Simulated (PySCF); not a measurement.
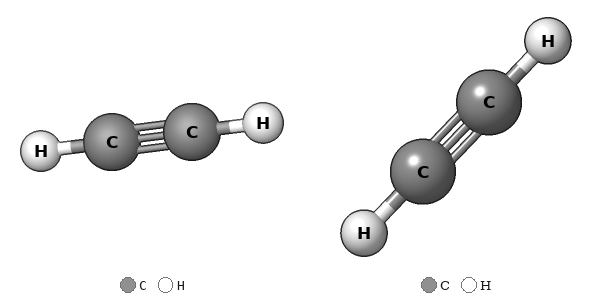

Two views of one molecule.

Computed geometry: PBE0-D3(BJ)/def2-SVP optimisation. No frequency run is at hand to confirm it as a minimum.

Which formula does it have?

C2H2, 4 atoms: 2 carbon and 2 hydrogen.

How many bonds of each kind are drawn?

2 C–H, 1 C–C.

Give a SMILES string for it.

C#C

Cost: the PBE0-D3(BJ)/def2-SVP geometry optimisation behind this (4 atoms in its input) took 1 s of wall time on one thread (processor not recorded).
